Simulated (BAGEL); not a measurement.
# C3HNO (cyanoketene) at HF/6-31G(d) (density fitting with qzvpp-jkfit, spherical functions)

What is the energy change on altering one bond length of C3HNO (cyanoketene) at HF/6-31G* (density fitting with qzvpp-jkfit, spherical functions)? 

The calculation is run with BAGEL 1.2.2.

1 further run of the same task is left out (set aside as unsound or not needed).

## Step 1: The structure to begin with

C3HNO has 6 atoms, charge 0, and is taken as a singlet. SMILES: `N#CC=C=O`. The shape is that of a GFN2-xTB optimisation.

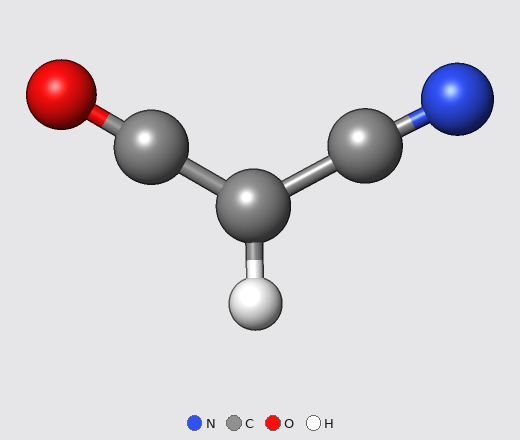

The structure, seen from a chosen angle (nitrogen blue, carbon grey, oxygen red, hydrogen white).

## Step 2: A single-point energy at HF/6-31G(d) (density fitting with qzvpp-jkfit, spherical functions)

Input file calc.json:

```json
{ "bagel" : [

{
  "title" : "molecule",
  "basis" : "6-31gs.json",
  "df_basis" : "qzvpp-jkfit",
  "angstrom" : true,
  "geometry" : [
    { "atom" : "N", "xyz" : [    0.319850,   -2.191310,    0.741300 ] },
    { "atom" : "C", "xyz" : [    0.290700,   -1.077520,    0.476500 ] },
    { "atom" : "C", "xyz" : [    0.281600,    0.295720,    0.177810 ] },
    { "atom" : "C", "xyz" : [   -0.571500,    0.806770,   -0.665180 ] },
    { "atom" : "O", "xyz" : [   -1.328460,    1.253510,   -1.412850 ] },
    { "atom" : "H", "xyz" : [    1.007820,    0.912820,    0.682410 ] }
  ]
},
{
  "title" : "hf"
},
{
  "title" : "print",
  "file" : "orbitals.molden",
  "orbitals" : true
}

]}
```

The basis set 6-31G* is read from a file made from the Basis Set Exchange's data (not shown).

The run is started by

```console
$ BAGEL_NUM_THREADS=1 BAGEL calc.json > calc.out
```

The log of the run:

```text
* using 1 threads per process

  ===============================================================
  ===============================================================

  *** Geometry ***

  { "atom" : "N", "xyz" : [      0.604429,     -4.140976,      1.400854 ] },
  { "atom" : "C", "xyz" : [      0.549343,     -2.036218,      0.900454 ] },
  { "atom" : "C", "xyz" : [      0.532147,      0.558830,      0.336012 ] },
  { "atom" : "C", "xyz" : [     -1.079978,      1.524574,     -1.257008 ] },
  { "atom" : "O", "xyz" : [     -2.510426,      2.368791,     -2.669900 ] },
  { "atom" : "H", "xyz" : [      1.904504,      1.724980,      1.289568 ] },

  Number of auxiliary basis functions:      397

  Since a DF basis is specified, we compute 2- and 3-index integrals:
    o Being stored without compression. Storage requirement is 0.016 GB

  Number of basis functions:       72
  Number of electrons      :       34

    * METHOD: MOLECULE                             0.12

  *** RHF ***

  === Nuclear Repulsion ===
   125.8504628739

      * DIIS with orbital gradients will be used.

  === RHF iteration (6-31gs.json) ===
      0       -243.15452385          0.02798106           0.03
      1       -243.22367727          0.02789443           0.03
      2       -243.44720969          0.00283497           0.03
      3       -243.45102303          0.00103606           0.03
      4       -243.45168091          0.00033657           0.03
      5       -243.45177749          0.00013459           0.03
      6       -243.45179849          0.00006324           0.03
      7       -243.45180290          0.00002551           0.03
      8       -243.45180340          0.00001124           0.03
      9       -243.45180350          0.00000316           0.03
     10       -243.45180351          0.00000113           0.03
     11       -243.45180351          0.00000042           0.03
     12       -243.45180351          0.00000019           0.03
     13       -243.45180351          0.00000010           0.03
     14       -243.45180351          0.00000004           0.03
     15       -243.45180351          0.00000002           0.03
     16       -243.45180351          0.00000001           0.03
     17       -243.45180351          0.00000001           0.03
    * SCF iteration converged.

    * Permanent dipole moment:
           (   -0.229358,    -1.403617,     0.097382) a.u.

    * METHOD: HF                                   0.56

    * METHOD: PRINT                                0.01

  ===============================================================
```

Run time: 0.84 s. Hardware: 1 thread of Arm Neoverse V2, shared host; peak memory 0.086 GiB.

## Step 3: The distorted shape, same level

Input file input.json:

```json
{ "bagel": [

{
  "title": "molecule",
  "basis": "6-31gs.json",
  "df_basis": "qzvpp-jkfit",
  "angstrom": true,
  "geometry": [
    { "atom": "N", "xyz": [       0.322580,      -2.603291,       0.830909 ] },
    { "atom": "C", "xyz": [       0.293430,      -1.489501,       0.566109 ] },
    { "atom": "C", "xyz": [       0.281600,       0.295720,       0.177810 ] },
    { "atom": "C", "xyz": [      -0.571500,       0.806770,      -0.665180 ] },
    { "atom": "O", "xyz": [      -1.328460,       1.253510,      -1.412850 ] },
    { "atom": "H", "xyz": [       1.007820,       0.912820,       0.682410 ] }
  ]
},

{
  "title": "hf"
},

{
  "title": "print",
  "file": "orbitals.molden",
  "orbitals": true
}

]}
```

The basis set 6-31G* is read from a file made from the Basis Set Exchange's data (not shown).

The run is started by

```console
$ BAGEL_NUM_THREADS=1 BAGEL input.json > input.out
```

The log of the run:

```text
* using 1 threads per process

  ===============================================================
  ===============================================================

  *** Geometry ***

  { "atom" : "N", "xyz" : [      0.609588,     -4.919507,      1.570190 ] },
  { "atom" : "C", "xyz" : [      0.554502,     -2.814749,      1.069791 ] },
  { "atom" : "C", "xyz" : [      0.532147,      0.558830,      0.336012 ] },
  { "atom" : "C", "xyz" : [     -1.079978,      1.524574,     -1.257008 ] },
  { "atom" : "O", "xyz" : [     -2.510426,      2.368791,     -2.669900 ] },
  { "atom" : "H", "xyz" : [      1.904504,      1.724980,      1.289568 ] },

  Number of auxiliary basis functions:      397

  Since a DF basis is specified, we compute 2- and 3-index integrals:
    o Being stored without compression. Storage requirement is 0.016 GB

  Number of basis functions:       72
  Number of electrons      :       34

    * METHOD: MOLECULE                             0.12

  *** RHF ***

  === Nuclear Repulsion ===
   118.1273482562

      * DIIS with orbital gradients will be used.

  === RHF iteration (6-31gs.json) ===
      0       -243.09238292          0.02802453           0.03
      1       -243.14022700          0.02817592           0.03
      2       -243.37957415          0.00277799           0.03
      3       -243.38456099          0.00089649           0.03
      4       -243.38515462          0.00034613           0.03
      5       -243.38525973          0.00013930           0.03
      6       -243.38527577          0.00007137           0.03
      7       -243.38527969          0.00002924           0.03
      8       -243.38528046          0.00001300           0.03
      9       -243.38528065          0.00000539           0.03
     10       -243.38528066          0.00000253           0.03
     11       -243.38528067          0.00000069           0.03
     12       -243.38528067          0.00000036           0.03
     13       -243.38528067          0.00000020           0.03
     14       -243.38528067          0.00000009           0.03
     15       -243.38528067          0.00000006           0.03
     16       -243.38528067          0.00000003           0.03
     17       -243.38528067          0.00000001           0.03
     18       -243.38528067          0.00000000           0.03
    * SCF iteration converged.

    * Permanent dipole moment:
           (   -0.262176,    -1.479239,     0.084482) a.u.

    * METHOD: HF                                   0.59

    * METHOD: PRINT                                0.01

  ===============================================================
```

Run time: 0.89 s. Hardware: 1 thread of Arm Neoverse V2, shared host; peak memory 0.086 GiB.

## Step 4: Summary of results

Level: HF/6-31G* (density fitting with qzvpp-jkfit, spherical functions).

| quantity | value |
| --- | --- |
| first shape: total energy | -243.45180 Eh |
| first shape: dipole moment | 3.62 D |
| first shape: HOMO energy | -10.55 eV |
| first shape: LUMO energy | 2.36 eV |
| first shape: HOMO–LUMO gap | 12.91 eV |
| distorted shape: total energy | -243.38528 Eh |
| distorted shape: dipole moment | 3.82 D |
| distorted shape: HOMO energy | -11.15 eV |
| distorted shape: LUMO energy | 1.41 eV |
| distorted shape: HOMO–LUMO gap | 12.56 eV |
| energy change with the C2–C3 bond stretched from 1.405 to 1.827 Å | 1.810 eV |

What this shows: With the C2–C3 bond stretched from 1.405 to 1.827 Å the energy rises by 1.81 eV (175 kJ/mol). The first shape isn't relaxed at this level, so the change isn't measured from a minimum.
